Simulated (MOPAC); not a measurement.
**CH2FNO2Si (SMILES O=C1N[Si]1(O)F): MNDO**

What is the vertical ionisation energy of CH2FNO2Si at MNDO? 

The results are computed with MOPAC 23.2.5.

8 further runs of the same task are left out: 8 set aside as unsound or not needed.

### 1 The system as given

CH2FNO2Si has 8 atoms, charge 0, and is taken as a singlet. SMILES: `O=C1N[Si]1(O)F`. The shape was relaxed beforehand at MNDO. This is one conformer, not always the lowest.

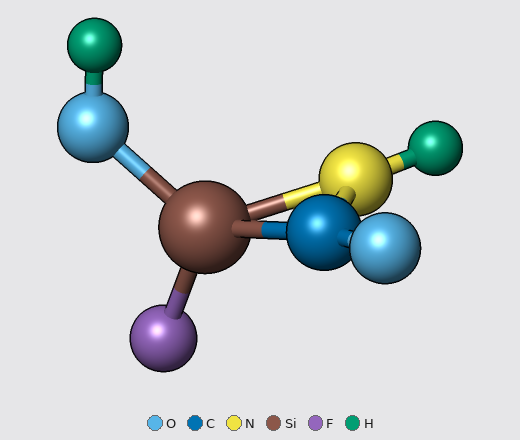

The structure, seen from a chosen angle (oxygen blue, carbon blue, nitrogen yellow, silicon brown, fluorine purple, hydrogen teal).

### 2 Vibrational wavenumbers at MNDO

job.mop reads:

```
force thermo(200,600,200) singlet mndo aux(precision=6) threads=1
frequencies of CH2FNO2Si
O=C1N[Si]1(O)F
O      1.978927 +1     1.102359 +1     0.970782 +1
C      0.951572 +1     0.574332 +1     0.601613 +1
N      0.585228 +1    -0.775554 +1     0.547646 +1
Si    -0.701631 +1     0.202260 +1    -0.014746 +1
O     -1.170374 +1     0.139137 +1    -1.576897 +1
F     -2.045155 +1     0.323404 +1     0.806195 +1
H      1.060473 +1    -1.583011 +1     0.852137 +1
H     -0.645086 +1    -0.096378 +1    -2.306837 +1
```

Run with:

```sh
mopac job.mop
```

job.out:

```text
MOPAC v23.2.5
MNDO CALCULATION RESULTS
[...]
           Empirical Formula: C H2 N O2 Si F  =     8 atoms
      MOLECULAR POINT GROUP   :   C1
[...]
 DIPOLE           X         Y         Z       TOTAL
 POINT-CHG.     2.221    -1.584    -1.283     3.015
 HYBRID        -0.065     1.437    -0.375     1.487
 SUM            2.156    -0.147    -1.658     2.723
          GRADIENT NORM =   0.18173
[...]
          ZERO POINT ENERGY      28.066 KCAL/MOL
[...]
 FREQUENCY           119.17         N 3 -- Si4         +21.0% (157.8%)      0.1%
[...]
 FREQUENCY           236.82         N 3 -- Si4         +26.5% (150.2%)      0.1%
[...]
 FREQUENCY          1361.90         C 2 -- N 3         +42.3% ( 97.1%)     86.8%
[...]
 FREQUENCY          2216.83         O 1 -- C 2         +51.7% ( 98.2%)     99.8%
[...]
 FREQUENCY          3686.96         N 3 -- H 7         +98.1% (100.0%)    100.0%
[...]
 FREQUENCY          4141.90         O 5 -- H 8         +99.6% (100.0%)     99.9%
[...]
   TEMP. (K)   PARTITION FUNCTION   H.O.F.    ENTHALPY  HEAT CAPACITY ENTROPY
                                   KCAL/MOL   CAL/MOLE    CAL/K/MOL  CAL/K/MOL
 298.00  VIB.     0.1313D+02                  2308.5355    15.9952    12.8631
         ROT.     0.1833D+06                   888.2803     2.9808    27.0633
         INT.     0.2406D+07                  3196.8158    18.9760    39.9264
         TRA.     0.1072D+28                  1480.4672     4.9680    39.9207
         TOT.                     -190.712    4677.2829    23.9440    79.8470
 200.00  VIB.     0.3770D+01                   961.0481    11.2638     7.4426
         ROT.     0.1008D+06                   596.1613     2.9808    25.8746
[...]
           FORCE CONSTANT IN CARTESIAN COORDINATES (Millidynes/A)
    ATOM   CHEMICAL       X               Y               Z
   NUMBER   SYMBOL  FORCE CONSTANT  FORCE CONSTANT  FORCE CONSTANT
      1       O       19.087145        0.794166        0.320730
      2       C       22.914222        5.264450        1.273423
      3       N        6.865144       15.560340        0.595970
      4      Si        8.338099        4.975434        9.047396
      5       O        2.079430        1.468891       12.590673
      6       F        2.295991        0.843320        4.884846
      7       H        0.887191        7.398315        0.163892
      8       H        0.380450        0.822985        8.858954
[...]
 * JOB ENDED NORMALLY *
[...]
```

Wall time 0.12 s (1 thread of Arm Neoverse V1, shared host).

### 3 The doublet cation: a single-point energy at MNDO

run.mop reads:

```
MNDO DOUBLET CHARGE=1 DISP 1SCF AUX(PRECISION=9) THREADS=1


O      1.978927 +1     1.102359 +1     0.970782 +1
C      0.951572 +1     0.574332 +1     0.601613 +1
N      0.585228 +1    -0.775554 +1     0.547646 +1
Si    -0.701631 +1     0.202260 +1    -0.014746 +1
O     -1.170374 +1     0.139137 +1    -1.576897 +1
F     -2.045155 +1     0.323404 +1     0.806195 +1
H      1.060473 +1    -1.583011 +1     0.852137 +1
H     -0.645086 +1    -0.096378 +1    -2.306837 +1
```

Run with:

```sh
mopac run.mop
```

run.out:

```text
MOPAC v23.2.5
MNDO CALCULATION RESULTS
[...]
           Empirical Formula: C H2 N O2 Si F  =     8 atoms
      MOLECULAR POINT GROUP   :   C1
[...]
     SCF FIELD WAS ACHIEVED
[...]
                              SUM =         24.64883 KCAL/MOL = FINAL HEAT OF FORMATION
          TOTAL ENERGY            =      -1568.58488 EV
          ELECTRONIC ENERGY       =      -4265.82759 EV
          CORE-CORE REPULSION     =       2697.24271 EV
          COSMO AREA              =        117.21 SQUARE ANGSTROMS
          COSMO VOLUME            =        103.93 CUBIC ANGSTROMS
          IONIZATION POTENTIAL    =         17.407686 EV
          ALPHA SOMO LUMO (EV)    =        -17.683 -6.209
          BETA  SOMO LUMO (EV)    =        -17.408 -8.621
          NO. OF ALPHA ELECTRONS  =         17
          NO. OF BETA  ELECTRONS  =         16
          MOLECULAR WEIGHT        =        107.1162         POINT GROUP:  C1
[...]
                             CARTESIAN COORDINATES
   1    O        1.978927000     1.102359000     0.970782000
   2    C        0.951572000     0.574332000     0.601613000
   3    N        0.585228000    -0.775554000     0.547646000
   4   Si       -0.701631000     0.202260000    -0.014746000
   5    O       -1.170374000     0.139137000    -1.576897000
   6    F       -2.045155000     0.323404000     0.806195000
   7    H        1.060473000    -1.583011000     0.852137000
   8    H       -0.645086000    -0.096378000    -2.306837000
           Empirical Formula: C H2 N O2 Si F  =     8 atoms
      MOLECULAR POINT GROUP   :   C1
[...]
              NET ATOMIC CHARGES AND DIPOLE CONTRIBUTIONS
  ATOM NO.   TYPE          CHARGE      No. of ELECS.   s-Pop       p-Pop
    1          O           0.138934        5.8611     1.88248     3.97859
    2          C          -0.030976        4.0310     1.36526     2.66572
    3          N          -0.566723        5.5667     1.58579     3.98093
    4         Si           1.960859        2.0391     0.75441     1.28473
    5          O          -0.591575        6.5916     1.77317     4.81841
    6          F          -0.440644        7.4406     1.85771     5.58294
    7          H           0.264826        0.7352     0.73517
    8          H           0.265299        0.7347     0.73470
 DIPOLE           X         Y         Z       TOTAL
 POINT-CHG.     2.306     0.283    -0.988     2.524
 HYBRID         1.571    -0.643     0.380     1.739
 SUM            3.876    -0.360    -0.608     3.940
[...]
                    (S**2)  =    0.770150
[...]
 * JOB ENDED NORMALLY *
[...]
```

Run time: 0.04 s. Hardware: 1 thread of Arm Neoverse V1, shared host.

### 4 What came out

Level: MNDO.

| quantity | value |
| --- | --- |
| run 2, MNDO: heat of formation | -190.7 kcal/mol |
| run 2, MNDO: lowest harmonic wavenumber | 119 cm⁻¹ |
| run 2, MNDO: highest harmonic wavenumber | 4142 cm⁻¹ |
| run 2, MNDO: zero-point energy | 117.4 kJ/mol |
| doublet cation: total energy | -57.64443 Eh |
| doublet cation: HOMO energy (over α and β) | -17.41 eV |
| doublet cation: LUMO energy (over α and β) | -8.62 eV |
| doublet cation: heat of formation | 24.6 kcal/mol |
| doublet cation: ⟨S²⟩ | 0.770 |
| vertical ionisation energy (to the doublet cation) | 9.339 eV |

What this shows: The vertical ionisation energy comes to 9.34 eV (901 kJ/mol). All 18 modes (run 2, MNDO) are real, so the shape is a minimum at this level.
